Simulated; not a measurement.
## Geometry relaxation, with input and output: SnPH$_{6}$Cl

- system: SnPH$_{6}$Cl
- method: RKS PBE/def2-SVP

The input holds or restrains some coordinates. It belongs to a series of runs on one base structure; here: pulled along the bonds that form and break, towards end A.

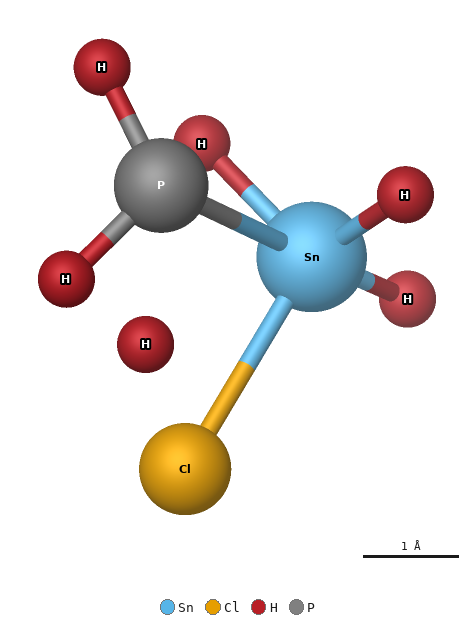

**Figure 1.** The structure as given in the input (ball-and-stick view, seen at a tilt). Sticks mark near contacts.

**Input**
```yaml
crystal:
  periodic: [false, false, false]
  atoms:
    - { symbol: Sn, position_ang: [0.0, 0.0, 0.0] }
    - { symbol: Cl, position_ang: [0.0, 0.0, 2.76] }
    - { symbol: H, position_ang: [1.6408, 0.0, -0.5794] }
    - { symbol: H, position_ang: [-0.8195, 1.4198, -0.5794] }
    - { symbol: H, position_ang: [-0.8195, -1.4198, -0.5794] }
    - { symbol: P, position_ang: [-2.6192, 0.0, 0.8703] }
    - { symbol: H, position_ang: [-3.3856, -0.8853, 0.067] }
    - { symbol: H, position_ang: [-2.669, -0.4268, 2.2237] }
    - { symbol: H, position_ang: [-1.5447, 0.0, 2.2004] }
basis:
  gaussian: { orbitals: def2-SVP }
hamiltonian:
  xc: pbe
relax:
  f_tol: 0.15
  max_steps: 25
  restrain:
    - { distance: [0, 5], at: 3.66, k: 30.0 }
    - { distance: [8, 1], at: 2.57, k: 30.0 }
    - { distance: [0, 1], at: 2.41, k: 30.0 }
    - { distance: [8, 5], at: 1.42, k: 30.0 }
output:
  orbitals: {}
```

Run as:
```bash
dft run input.yaml --threads 2 --pin off --max-ram 3072MiB --backend cpu --events-out ev --progress --plain --runs-dir out
```

**What the program printed**
```
The last accepted step is kept in [file] (removed where the run ends without a failure and the disk answers)
Engine: dft, aarch64-unknown-linux-gnu
Functional definition: PBE
  parameter kappa = 0.804
  parameter beta = 0.06672455060314922
  exchange = pbe_x(kappa = kappa, mu = beta*pi^2/3)
  correlation = pbe_c(beta = beta)
1041 factors; their error is unknown
mean field evaluation 1: about -27718.0193 eV, gradient 2.1e1 eV
mean field evaluation 2: about -27697.7598 eV, gradient 6.1e1 eV
mean field evaluation 4: about -27719.7058 eV, gradient 3.3e0 eV
mean field evaluation 8: about -27719.7469 eV, gradient 2.1e-1 eV
mean field evaluation 16: about -27719.7235 eV, gradient 9.2e-5 eV
mean field -27719.72352394 eV, -1018.6810504013 hartree, gradient 4.5e-5 eV, S^2 0.000000; 1 other end points of the search recorded, 0 dependent functions left out
the calculation of the forces begins
reference -27719.72356227 eV, -1018.6810518099 hartree; 30, 30 occupied and 62, 62 virtual orbitals, 1041 factors
relax step   1: F+E_penalty+E_count = -27719.72352394 eV  Δ(F+E_penalty+E_count) = +0.000e0 eV  max|allowed force component| = 3.010e0 eV/Å  E_restraint = 28.13949081 eV  max|allowed force component, restraints' pulls added| = 2.986e1 eV/Å  Δτ_max = 0.0000 Å  (45 SCF iters, accepted)
  distance Sn 0 - P 5 = 2.7600 Å
  distance H 8 - Cl 1 = 1.6429 Å
  distance Sn 0 - Cl 1 = 2.7600 Å
  distance H 8 - P 5 = 1.7099 Å
these checks for a lower state are left out or cut short: starts, cluster_reference, orbital_swaps, neighbouring_geometries, increment
1041 factors; their error is unknown
mean field -27719.67034169 eV, -1018.6790959897 hartree, gradient 2.2e-5 eV, S^2 0.000000; 0 other end points of the search recorded, 0 dependent functions left out
[... from here on the field's lines of each further geometry are left out, up to the last ...]
relax step   2: F+E_penalty+E_count = -27719.67034169 eV  Δ(F+E_penalty+E_count) = +5.318e-2 eV  max|allowed force component| = 3.829e0 eV/Å  E_restraint = 11.88457638 eV  max|allowed force component, restraints' pulls added| = 1.882e1 eV/Å  Δτ_max = 0.1922 Å  (34 SCF iters, accepted)
relax step   3: F+E_penalty+E_count = -27720.27942336 eV  Δ(F+E_penalty+E_count) = -6.091e-1 eV  max|allowed force component| = 3.981e0 eV/Å  E_restraint = 2.99724601 eV  max|allowed force component, restraints' pulls added| = 9.466e0 eV/Å  Δτ_max = 0.1945 Å  (32 SCF iters, accepted)
relax step   4: F+E_penalty+E_count = -27721.35353784 eV  Δ(F+E_penalty+E_count) = -1.074e0 eV  max|allowed force component| = 2.747e0 eV/Å  E_restraint = 0.35322676 eV  max|allowed force component, restraints' pulls added| = 3.203e0 eV/Å  Δτ_max = 0.1948 Å  (27 SCF iters, accepted)
relax step   5: F+E_penalty+E_count = -27722.58702236 eV  Δ(F+E_penalty+E_count) = -1.233e0 eV  max|allowed force component| = 1.648e0 eV/Å  E_restraint = 0.05921207 eV  max|allowed force component, restraints' pulls added| = 2.108e0 eV/Å  Δτ_max = 0.1948 Å  (31 SCF iters, accepted)
relax step   6: F+E_penalty+E_count = -27723.12480146 eV  Δ(F+E_penalty+E_count) = -5.378e-1 eV  max|allowed force component| = 1.182e0 eV/Å  E_restraint = 0.03411907 eV  max|allowed force component, restraints' pulls added| = 2.050e0 eV/Å  Δτ_max = 0.1938 Å  (25 SCF iters, accepted)
relax step   7: F+E_penalty+E_count = -27723.38258997 eV  Δ(F+E_penalty+E_count) = -2.578e-1 eV  max|allowed force component| = 7.895e-1 eV/Å  E_restraint = 0.00862846 eV  max|allowed force component, restraints' pulls added| = 8.365e-1 eV/Å  Δτ_max = 0.1949 Å  (26 SCF iters, accepted)
relax step   8: F+E_penalty+E_count = -27723.46687644 eV  Δ(F+E_penalty+E_count) = -8.429e-2 eV  max|allowed force component| = 4.927e-1 eV/Å  E_restraint = 0.00739704 eV  max|allowed force component, restraints' pulls added| = 3.009e-1 eV/Å  Δτ_max = 0.2000 Å  (25 SCF iters, accepted)
relax step   9: F+E_penalty+E_count = -27723.50677393 eV  Δ(F+E_penalty+E_count) = -3.990e-2 eV  max|allowed force component| = 4.864e-1 eV/Å  E_restraint = 0.00441894 eV  max|allowed force component, restraints' pulls added| = 1.365e-1 eV/Å  Δτ_max = 0.1998 Å  (25 SCF iters, accepted)
relax step  10: F+E_penalty+E_count = -27723.52134330 eV  Δ(F+E_penalty+E_count) = -1.457e-2 eV  max|allowed force component| = 4.331e-1 eV/Å  E_restraint = 0.02460714 eV  max|allowed force component, restraints' pulls added| = 8.401e-1 eV/Å  Δτ_max = 0.1987 Å  (25 SCF iters, rejected (line search))
the calculation of the forces begins
reference -27723.51759503 eV, -1018.8204799423 hartree; 30, 30 occupied and 62, 62 virtual orbitals, 1041 factors
relax step  11: F+E_penalty+E_count = -27723.51755533 eV  Δ(F+E_penalty+E_count) = -1.078e-2 eV  max|allowed force component| = 5.348e-1 eV/Å  E_restraint = 0.00321792 eV  max|allowed force component, restraints' pulls added| = 8.305e-2 eV/Å  Δτ_max = 0.0967 Å  (25 SCF iters, accepted)
```

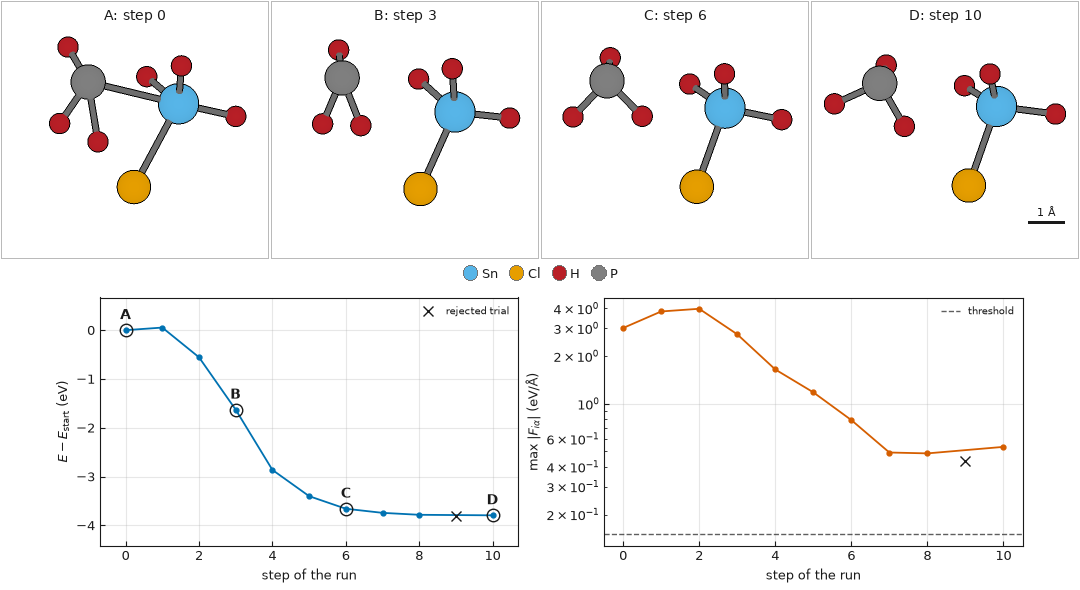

**Figure 2.** Frames of the restrained relaxation (ball-and-stick view, seen at a tilt) above the curves, on which the letters mark them (the first geometry is step 0 here and step 1 in the log).

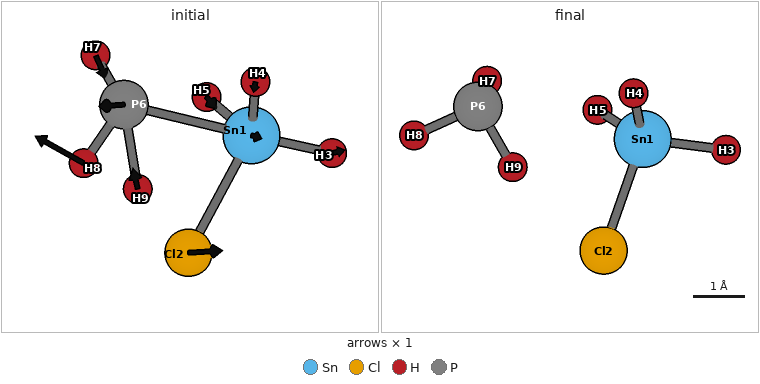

**Figure 3.** Before (left) and after (right) the restrained relaxation, at one scale (ball-and-stick view, seen at a tilt). The black arrows give the displacements, at true length. The energy falls by 3.794 eV in 10 geometry steps. Largest force component: 3 eV/Å at the start, 0.53 eV/Å at the end. The line search rejected the trial step at point 9 (counted from 0) and went back. H8 moves most after the best rigid fit: 1.15 Å. By element the largest moves are H 1.15 Å, Cl 0.81 Å, P 0.72 Å, Sn 0.27 Å. Distances before and after: Sn1–P6 2.760 → 3.670 Å, Sn1–Cl2 2.760 → 2.403 Å, P6–H9 1.710 → 1.428 Å, P6–H7 1.420 → 1.441 Å. Bonds break: Sn1–P6 (2.76 → 3.67 Å). Among the angles that change: H7–P6–H9 141.2° → 92.8°, H8–P6–H9 44.0° → 92.3°, H7–P6–H8 109.4° → 91.6°. (Atoms are counted from 1 in the order of the input.)

```
  distance Sn 0 - P 5 = 3.6697 Å
  distance H 8 - Cl 1 = 2.5725 Å
  distance Sn 0 - Cl 1 = 2.4032 Å
  distance H 8 - P 5 = 1.4282 Å
1041 factors; their error is unknown
mean field -27723.51755533 eV, -1018.8204784832 hartree, gradient 1.2e-5 eV, S^2 0.000000; 1 other end points of the search recorded, 0 dependent functions left out
the calculation of the forces begins
reference -27723.51759503 eV, -1018.8204799423 hartree; 30, 30 occupied and 62, 62 virtual orbitals, 1041 factors
Total energy: -27723.51759503 eV, -1018.8204799423 hartree
Atom 0 at     0.253261    -0.041300    -0.073463 Å, force     0.351681    -0.036728     0.053947 eV/Å
Atom 1 at     0.650144    -0.072481     2.296489 Å, force     0.048807    -0.005037    -0.182970 eV/Å
Atom 2 at     1.825578     0.142543    -0.757198 Å, force     0.013335     0.006578    -0.014584 eV/Å
Atom 3 at    -0.745761     1.319205    -0.410942 Å, force    -0.041152    -0.027785     0.024212 eV/Å
Atom 4 at    -0.434976    -1.566305    -0.484972 Å, force    -0.014538     0.030393     0.016418 eV/Å
Atom 5 at    -3.154147     0.249723     1.257653 Å, force    -0.534788     0.035621    -0.040401 eV/Å
Atom 6 at    -2.922661    -0.889931     0.406756 Å, force     0.001353    -0.009443    -0.008359 eV/Å
Atom 7 at    -3.804120    -0.572145     2.251532 Å, force     0.012309     0.041801    -0.029261 eV/Å
Atom 8 at    -1.884017     0.118591     1.897346 Å, force     0.162992    -0.035400     0.180998 eV/Å
Dipole moment:     0.005471    -0.136370    -0.427318 e Å
```

**Trajectory as extended XYZ (Å, eV, eV/Å), 11 frames, from step=1 to step=11**
```
9
Properties=species:S:1:pos:R:3:forces:R:3 step=1 energy=-27719.72352
Sn    0.0000    0.0000    0.0000   -1.0726  -0.1341  -0.7076
Cl    0.0000    0.0000    2.7600   -0.2425   0.2182  -0.3795
H     1.6408    0.0000   -0.5794    0.2801  -0.0648   0.6917
H    -0.8195    1.4198   -0.5794    0.5857   0.1548  -0.2049
H    -0.8195   -1.4198   -0.5794    0.7760  -0.2236  -0.4731
P    -2.6192    0.0000    0.8703   -1.0463   3.0103  -0.4051
H    -3.3856   -0.8853    0.0670    0.2607  -1.2971   0.4846
H    -2.6690   -0.4268    2.2237   -1.2947  -0.9114   0.9870
H    -1.5447    0.0000    2.2004    1.7537  -0.7524   0.0068
9
Properties=species:S:1:pos:R:3:forces:R:3 step=2 energy=-27719.67034
Sn    0.1592   -0.0013    0.0264   -3.5546   0.1383   0.4455
Cl    0.1598    0.0025    2.7144    0.3634   0.0705  -1.2791
H     1.6557   -0.0006   -0.5747    2.0450  -0.0471  -0.1759
H    -0.8081    1.4164   -0.5794    0.9705  -0.5533   0.3602
H    -0.8058   -1.4173   -0.5828    0.9770   0.4850   0.3564
P    -2.7889    0.0428    0.9497   -1.2573   3.8290  -0.6947
H    -3.3869   -0.9035    0.0723    0.7737  -1.5926   0.4799
H    -2.6900   -0.4435    2.2496   -2.0226  -1.4420   1.9922
H    -1.7116   -0.0077    2.1077    1.7049  -0.8879  -1.4845
9
Properties=species:S:1:pos:R:3:forces:R:3 step=3 energy=-27720.27942
Sn    0.2528   -0.0027    0.0797   -3.9815   0.1849   0.3958
Cl    0.3378    0.0039    2.6381    0.2204  -0.0209  -1.3646
H     1.7002   -0.0009   -0.5838    2.3286  -0.0399  -0.5348
H    -0.7882    1.4002   -0.5657    1.0879  -0.7586   0.6142
H    -0.7885   -1.4018   -0.5656    1.0391   0.6883   0.6565
P    -2.9610    0.1104    1.0100   -1.9114   2.8657  -0.6681
H    -3.3640   -0.9305    0.0814    1.1524  -0.9190   0.7415
H    -2.7366   -0.4688    2.2807   -2.3474  -1.6929   1.7970
H    -1.8692   -0.0219    2.0084    2.4118  -0.3075  -1.6374
9
Properties=species:S:1:pos:R:3:forces:R:3 step=4 energy=-27721.35354
Sn    0.2800   -0.0062    0.1008   -2.7475   0.1800  -0.3757
Cl    0.4516    0.0040    2.5503    0.0625  -0.0431  -0.7834
H     1.7616   -0.0017   -0.5982    1.4195  -0.0324  -0.2640
H    -0.7474    1.3728   -0.5376    0.8892  -0.5830   0.5930
H    -0.7508   -1.3768   -0.5359    0.8424   0.5017   0.6235
P    -3.1330    0.1789    1.0707   -1.2390   0.8668  -0.0658
H    -3.3149   -0.9464    0.1135    0.9231   0.0625   1.0040
H    -2.8201   -0.5154    2.3155   -2.0964  -1.2070   0.8338
H    -1.9437   -0.0213    1.9041    1.9463   0.2544  -1.5653
9
Properties=species:S:1:pos:R:3:forces:R:3 step=5 energy=-27722.58702
Sn    0.2150    0.0021    0.0422   -0.0017  -0.0411  -0.0556
Cl    0.5231   -0.0043    2.4463   -0.0758  -0.0239  -0.4186
H     1.8111   -0.0040   -0.5791    0.2194  -0.0090   0.0077
H    -0.6769    1.3713   -0.4810    0.0880   0.2124   0.1137
H    -0.6796   -1.3796   -0.4738    0.1367  -0.1374   0.1626
P    -3.2620    0.2303    1.1456    0.4781  -1.0212   0.7172
H    -3.2317   -0.9386    0.2056    0.2271   0.6121   0.8277
H    -2.9939   -0.5954    2.3521   -1.6481  -0.3103  -0.1004
H    -1.9218    0.0061    1.7254    0.5762   0.7185  -1.2543
9
Properties=species:S:1:pos:R:3:forces:R:3 step=6 energy=-27723.12480
Sn    0.2130    0.0030    0.0290    0.3243  -0.0671  -0.0848
Cl    0.5673   -0.0094    2.4154   -0.0718  -0.0051  -0.2901
H     1.8254   -0.0044   -0.5773    0.0599   0.0029  -0.0199
H    -0.6632    1.3920   -0.4640    0.0382   0.1834   0.0760
H    -0.6641   -1.3957   -0.4545    0.0791  -0.1283   0.0978
P    -3.2585    0.2168    1.1897    0.5437  -1.1820   0.9294
H    -3.2068   -0.9336    0.2522    0.0986   0.5047   0.5736
H    -3.1712   -0.6649    2.3879   -1.0166   0.1966  -0.5501
H    -1.8587    0.0841    1.6048   -0.0554   0.4949  -0.7319
9
Properties=species:S:1:pos:R:3:forces:R:3 step=7 energy=-27723.38259
Sn    0.2218    0.0010    0.0036    0.3462  -0.0326  -0.0583
Cl    0.5951   -0.0138    2.3810   -0.0304   0.0063  -0.2086
H     1.8351    0.0002   -0.6004    0.0355   0.0055  -0.0654
H    -0.6435    1.4253   -0.4417    0.0554   0.0096   0.0573
H    -0.6392   -1.4273   -0.4331    0.0713  -0.0169   0.0445
P    -3.2311    0.1939    1.2297   -0.2046  -0.7475   0.7895
H    -3.1707   -0.9276    0.3005    0.0725   0.2074   0.2341
H    -3.3596   -0.7130    2.4019   -0.2862   0.4339  -0.6591
H    -1.8245    0.1492    1.5418   -0.0596   0.1342  -0.1340
9
Properties=species:S:1:pos:R:3:forces:R:3 step=8 energy=-27723.46688
Sn    0.2470   -0.0413   -0.0133    0.2521   0.0940  -0.0101
Cl    0.6188   -0.0413    2.3604    0.0952  -0.0338  -0.1933
H     1.8122    0.0675   -0.7392   -0.0199  -0.0152   0.0504
H    -0.7128    1.3602   -0.3229    0.0696  -0.0390  -0.0596
H    -0.5640   -1.5078   -0.4049    0.0547  -0.0281   0.0000
P    -3.2075    0.2155    1.2228   -0.4927  -0.1965   0.2089
H    -3.0330   -0.9006    0.3215    0.0287   0.0697   0.0497
H    -3.5389   -0.6742    2.3222   -0.0713   0.1374  -0.1727
H    -1.8386    0.2100    1.6366    0.0835   0.0114   0.1268
9
Properties=species:S:1:pos:R:3:forces:R:3 step=9 energy=-27723.50677
Sn    0.2571   -0.0356   -0.0553    0.3115  -0.0435   0.1086
Cl    0.6536   -0.0549    2.3161    0.0796  -0.0098  -0.1945
H     1.8253    0.1065   -0.7665   -0.0449   0.0093   0.0139
H    -0.7504    1.3248   -0.3528    0.0033   0.0353  -0.0480
H    -0.5026   -1.5336   -0.4291    0.0359  -0.0193  -0.0233
P    -3.1692    0.2355    1.2318   -0.4864  -0.0475   0.0956
H    -2.9481   -0.8931    0.3607    0.0061   0.0155   0.0352
H    -3.7211   -0.6114    2.2697    0.0045   0.0839  -0.1171
H    -1.8612    0.1498    1.8087    0.0904  -0.0239   0.1296
9
Properties=species:S:1:pos:R:3:forces:R:3 step=10 energy=-27723.52134 accepted=F
Sn    0.2685   -0.0434   -0.0821    0.3201  -0.0684   0.0661
Cl    0.6777   -0.0711    2.2864    0.0625  -0.0079  -0.2010
H     1.8223    0.1656   -0.8035    0.0006   0.0059   0.0167
H    -0.7676    1.2926   -0.3935   -0.0451   0.0035   0.0115
H    -0.4100   -1.5774   -0.4816    0.0035   0.0345   0.0153
P    -3.1356    0.2618    1.2481   -0.3288  -0.2142   0.4331
H    -2.8835   -0.8888    0.4162   -0.0330  -0.0163   0.0204
H    -3.8973   -0.5356    2.2177    0.2680   0.2467  -0.3230
H    -1.8910    0.0843    1.9755   -0.2478   0.0161  -0.0392
9
Properties=species:S:1:pos:R:3:forces:R:3 step=11 energy=-27723.51755
Sn    0.2533   -0.0413   -0.0735    0.3517  -0.0367   0.0539
Cl    0.6501   -0.0725    2.2965    0.0488  -0.0050  -0.1830
H     1.8256    0.1425   -0.7572    0.0133   0.0066  -0.0146
H    -0.7458    1.3192   -0.4109   -0.0412  -0.0278   0.0242
H    -0.4350   -1.5663   -0.4850   -0.0145   0.0304   0.0164
P    -3.1541    0.2497    1.2577   -0.5348   0.0356  -0.0404
H    -2.9227   -0.8899    0.4068    0.0014  -0.0094  -0.0084
H    -3.8041   -0.5721    2.2515    0.0123   0.0418  -0.0293
H    -1.8840    0.1186    1.8973    0.1630  -0.0354   0.1810
```

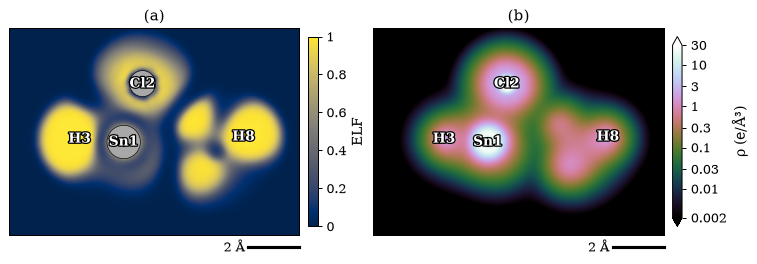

**Figure 4.** (a) electron localisation function; (b) electron density on the plane of atoms Cl2, Sn1 and H3. Grey discs, where drawn, cover atomic cores. Atoms in the plane: Sn, Cl and H.

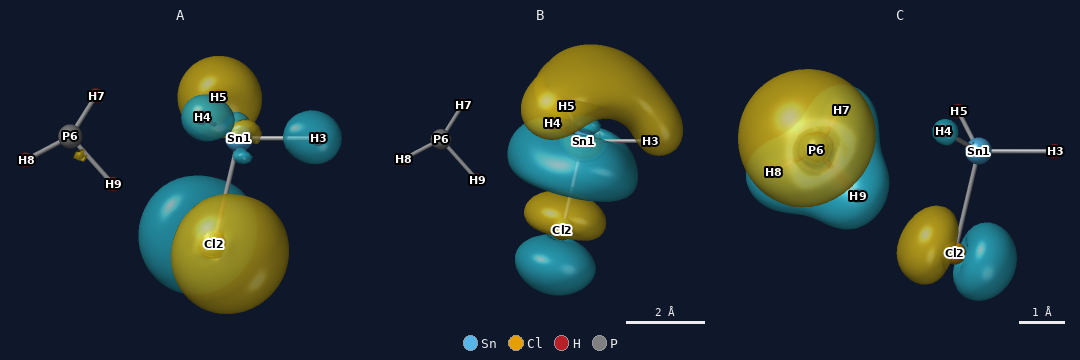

**Figure 5.** Three frontier orbitals at ±0.08 Å⁻³ᐟ² (yellow and cyan are the two phases). A is the HOMO−1 (−7.09 eV). C is the HOMO (−6.51 eV). B is the LUMO (−1.91 eV). It lies mainly on Sn1 (50 %) and Cl2 (30 %). The HOMO–LUMO gap is 4.60 eV between the orbital energies.

**Key numbers**

| quantity | value |
| --- | --- |
| outcome | converged under the restraints of the input |
| total energy | −27723.5176 eV |
| mean-field energy | −27723.5176 eV |
| largest force (length of the vector) at the end, held atoms and coordinates included | 0.537 eV/Å |
| hardware | 2 threads of Arm Neoverse N1, 24 GiB of memory available, shared host |
| wall time | 32 s (CPU time 60 s) |
| peak memory | 0.13 GiB |
